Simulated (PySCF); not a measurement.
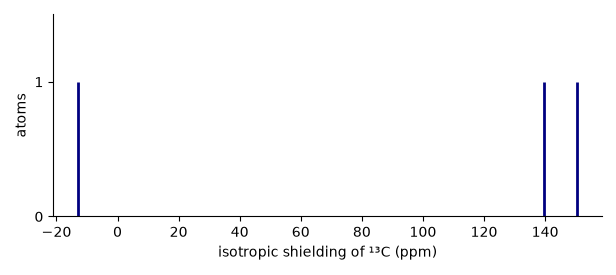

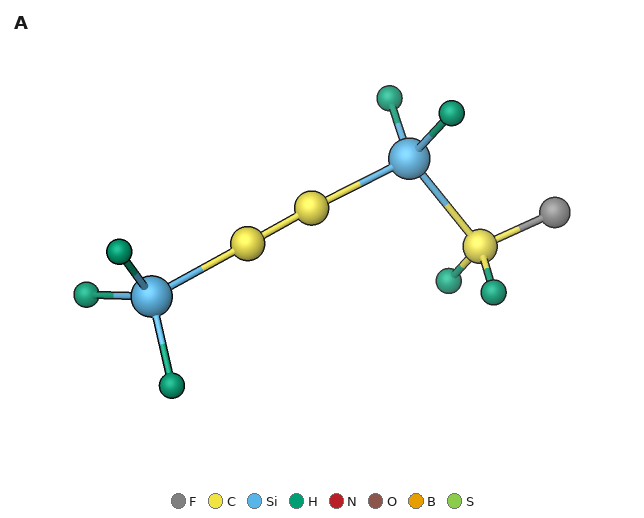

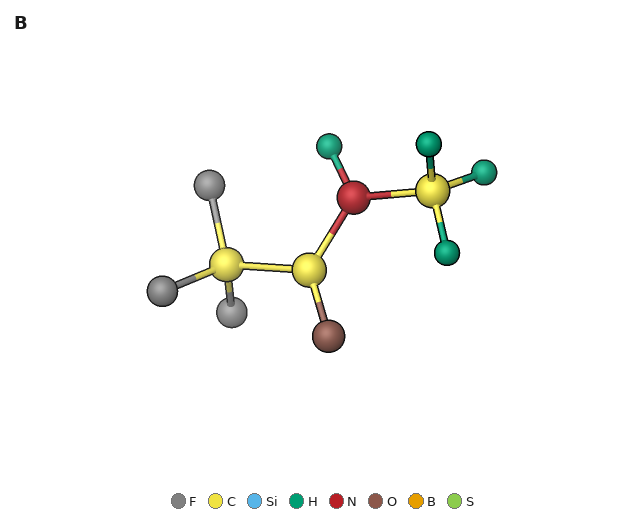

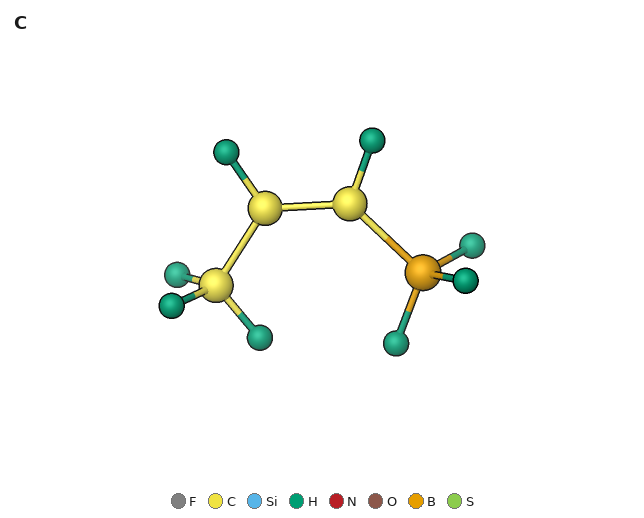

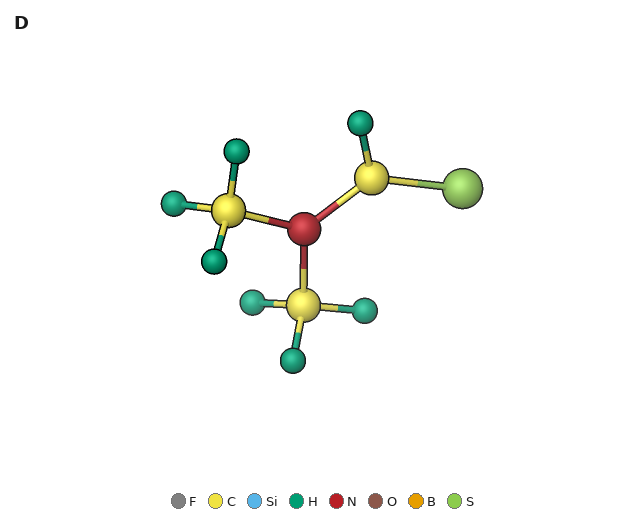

The sticks are computed shieldings of one of the molecules, for one fixed geometry (PBE0-D3(BJ)/def2-SVP) with near-equal lines merged to their mean. Low shielding means a high chemical shift. Method: GIAO PBE0/pcSseg-1 NMR shielding, non-relativistic, IEF-PCM dichloromethane (PySCF 2.14.0).

> Match the spectrum to a structure.

D, `CN(C)C=S`. Its 3 C atoms give lines at −12.9, 139.8, 150.3 ppm.

Run times: 4 timed runs behind this (PBE0/pcSseg-1 NMR shielding; inputs of 12 to 13 atoms) took 18 to 26 s of wall time each, on one thread (processor not recorded).
